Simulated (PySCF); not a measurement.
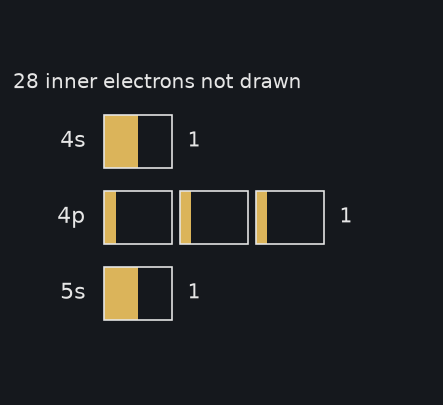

Fig. 1: The outer shells of the nominal configuration: a box for each of the 2l + 1 orbitals, shaded by the share of the shell that is filled, with the electron count at the right.

# Ge⁺: atomic calculation

- system: Ge⁺, configuration 1s2 2s2 2p6 3s2 3p6 3d10 4s1 4p1 5s1, multiplicity 4.
- method: unrestricted HF, aug-cc-pVDZ-PP with ECP10, scalar-relativistic core potential (PySCF)

## Summary

| quantity | value |
| --- | --- |
| outcome | converged |
| total energy (valence electrons, under a core potential) | −292.569659 hartree |
| ⟨S²⟩ | 3.751 |
| ⟨L²⟩ | 2.06 |
| SCF iterations | 7 |
| hardware | 1 CPU thread, shared host |

## Remarks

The driver held the occupations shell by shell, and empty p levels lie below the filled 5s. This is not the ground configuration of the species.

## The input
```python
from pyscf import gto, scf, dft, mp, cc
mol = gto.M(atom="Ge 0 0 0", charge=1, spin=3, symmetry="D2h",
            basis="aug-cc-pVDZ-PP",
            ecp="aug-cc-pVDZ-PP")
mf = scf.UHF(mol)
mf.irrep_nelec = {'Ag': (5, 3), 'B1g': (1, 1), 'B2g': (1, 1), 'B3g': (1, 1), 'B1u': (1, 1), 'B2u': (2, 1), 'B3u': (1, 1)}
mf.kernel()
```

The script is an equivalent of what the driver set up; the driver started from orbitals of its own, so the log can be shorter than this script's would be, and it computed the properties (radii, ⟨L²⟩, response) afterwards. It held the occupations shell by shell, which the script's counts by irreducible representation don't always enforce.

## Output (extracts)
```
damping factor = 0
level_shift factor = 0
DIIS = <class 'pyscf.scf.diis.CDIIS'>
diis_start_cycle = 1
diis_space = 10
diis_damp = 0
SCF conv_tol = 1e-09
SCF conv_tol_grad = None
number electrons alpha = 12  beta = 9
cycle= 1 E= -292.569225175905  delta_E= -0.00208  |g|= 0.0139  |ddm|= 0.0746
cycle= 2 E= -292.569486746997  delta_E= -0.000262  |g|= 0.00529  |ddm|= 0.0351
cycle= 3 E= -292.56958761391  delta_E= -0.000101  |g|= 0.00198  |ddm|= 0.0355
cycle= 4 E= -292.569648578018  delta_E= -6.1e-05  |g|= 0.000819  |ddm|= 0.0434
cycle= 5 E= -292.569659371368  delta_E= -1.08e-05  |g|= 6.31e-05  |ddm|= 0.0258
cycle= 6 E= -292.569659396581  delta_E= -2.52e-08  |g|= 8.08e-06  |ddm|= 0.00114
cycle= 7 E= -292.569659396843  delta_E= -2.62e-10  |g|= 1.14e-06  |ddm|= 0.000107
converged SCF energy = -292.569659396843  <S^2> = 3.7506642  2S+1 = 4.0003321
```

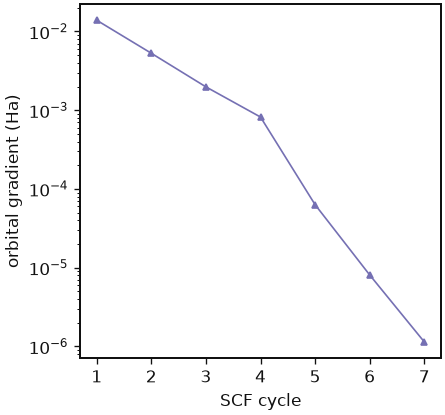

Fig. 2: Convergence: orbital gradient against the SCF cycle. The residual falls at every step. It goes from 0.014 to 1.1×10⁻⁶ in 7 steps.

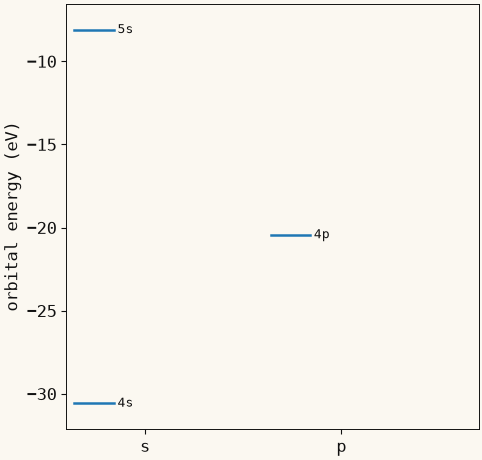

Fig. 3: Orbital energies of the mean field, from the top down to −30.6 eV, by angular momentum, α spin at the left of each column and β at the right; ×n counts the orbitals under one label. Empty levels that the record names by l alone aren't drawn. The highest filled orbital is 5s α at −8.10 eV, the lowest empty one s β at −15.5 eV.

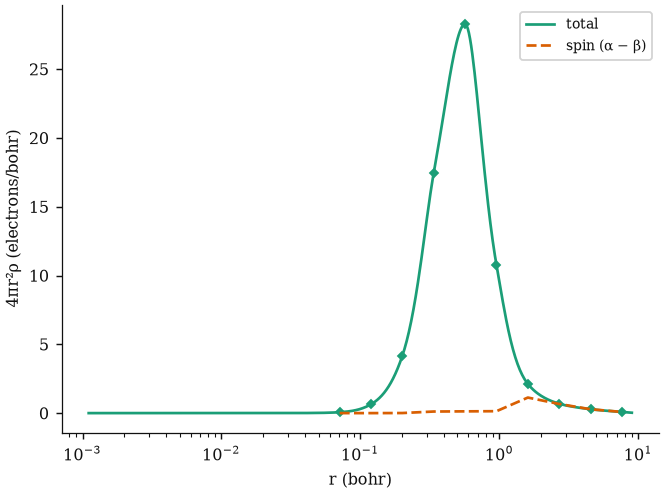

Fig. 4: Spherically averaged radial density 4πr²ρ of the mean field (valence electrons alone, under a core potential) and its spin part; markers are the stored points, which are sparse, and the line is a monotone interpolation between them. The largest stored value is 28.3 electrons/bohr at r = 0.57 bohr. Root-mean-square radii of the shells: 3s 0.670, 3p 0.701, 3d 0.804, 4s 2.10, 4p 2.53, 5s 5.62 bohr.
